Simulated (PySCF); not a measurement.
## Electronic structure of C$_{8}$H$_{22}$Al$_{2}$ ((Me2Al-mu-Et)2) in real space

```yaml
atoms:
  - { symbol: Al, position_ang: [-0.6977, -1.1089, 0.2336] }
  - { symbol: C, position_ang: [0.0038, -2.9449, 0.1695] }
  - { symbol: C, position_ang: [-2.5823, -0.7872, 0.6744] }
  - { symbol: C, position_ang: [0.4842, 0.0090, 1.6573] }
  - { symbol: C, position_ang: [-0.2744, 1.0732, 2.4537] }
  - { symbol: Al, position_ang: [1.1470, 0.5947, -0.3155] }
  - { symbol: C, position_ang: [2.8539, -0.3116, -0.6797] }
  - { symbol: C, position_ang: [1.0284, 2.5510, -0.4036] }
  - { symbol: C, position_ang: [-0.3295, -0.1877, -1.6887] }
  - { symbol: C, position_ang: [-1.4129, 0.7866, -2.1578] }
  - { symbol: H, position_ang: [-0.5670, -3.5653, -0.5433] }
  - { symbol: H, position_ang: [-0.0751, -3.4450, 1.1503] }
  - { symbol: H, position_ang: [1.0618, -2.9961, -0.1354] }
  - { symbol: H, position_ang: [-2.8847, 0.2719, 0.6708] }
  - { symbol: H, position_ang: [-3.2356, -1.3178, -0.0399] }
  - { symbol: H, position_ang: [-2.8191, -1.1937, 1.6727] }
  - { symbol: H, position_ang: [1.5765, 0.1550, 1.7947] }
  - { symbol: H, position_ang: [0.3888, -0.9734, 2.1651] }
  - { symbol: H, position_ang: [0.0617, 1.1149, 3.5022] }
  - { symbol: H, position_ang: [-0.1360, 2.0758, 2.0248] }
  - { symbol: H, position_ang: [-1.3557, 0.8761, 2.4631] }
  - { symbol: H, position_ang: [3.2238, -0.0706, -1.6917] }
  - { symbol: H, position_ang: [2.7966, -1.4101, -0.6111] }
  - { symbol: H, position_ang: [3.6394, 0.0166, 0.0231] }
  - { symbol: H, position_ang: [0.0239, 2.9625, -0.2168] }
  - { symbol: H, position_ang: [1.3483, 2.9071, -1.3981] }
  - { symbol: H, position_ang: [1.7124, 3.0133, 0.3286] }
  - { symbol: H, position_ang: [0.5735, -0.0601, -2.3231] }
  - { symbol: H, position_ang: [-0.5977, -1.2202, -1.9948] }
  - { symbol: H, position_ang: [-1.1440, 1.8291, -1.9354] }
  - { symbol: H, position_ang: [-2.3745, 0.5913, -1.6631] }
  - { symbol: H, position_ang: [-1.5819, 0.7161, -3.2443] }
```

Geometry: PBE0-D3(BJ)/def2-SVP.

Computed with PBE0/pcSseg-1 Al:pcSseg-2, SCF density, gas phase, non-relativistic in PySCF 2.14.0.

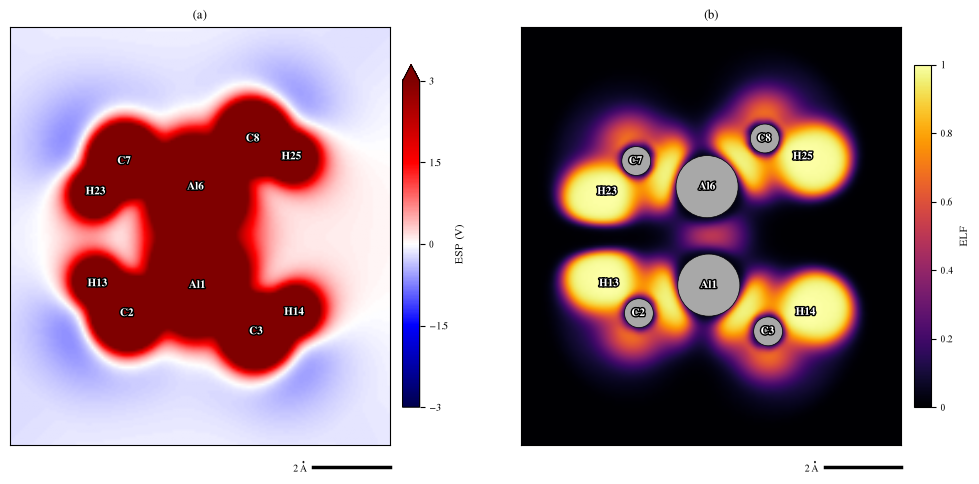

Figure 1. (a) electrostatic potential; (b) electron localisation function on the plane of atoms Al1, Al6 and C8. Grey discs cover the atomic cores in the ELF map.

Interpret the plot.

The plane passes through Al, C and H nuclei. C–Al (1.96 Å): the ELF peaks at about 0.95 between the atoms, as expected for a shared but strongly polarised pair. Al–Al (2.57 Å): the ELF is about 0.50 at the midpoint. C–H (1.10 Å): the ELF climbs to about 1 towards the hydrogen, as it does in any bond to H; a covalent bond by its length. In this plane, outside the dense part of the molecule, the potential is most negative (−0.7 V) near C2.

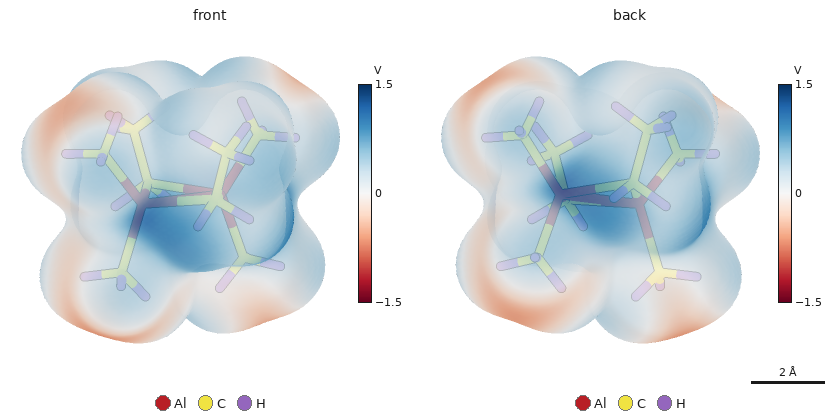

Figure 2. The molecular electrostatic potential painted on the density surface at 0.002 e/bohr³, seen from the front and from behind; red is negative and blue positive.

Describe the electrostatic potential map.

The most negative region (about −0.6 V) lies over C2 and C7, the most positive (about +1.1 V) over Al1, Al6 and H28.

Time and hardware: the PBE0/pcSseg-1 Al:pcSseg-2 NMR shielding run behind this (32 atoms in its input) took 2.4 min (wall time) on 2 threads of AMD EPYC 7R43, with a peak memory of 2.8 GiB. The host was shared, so the time is rough.
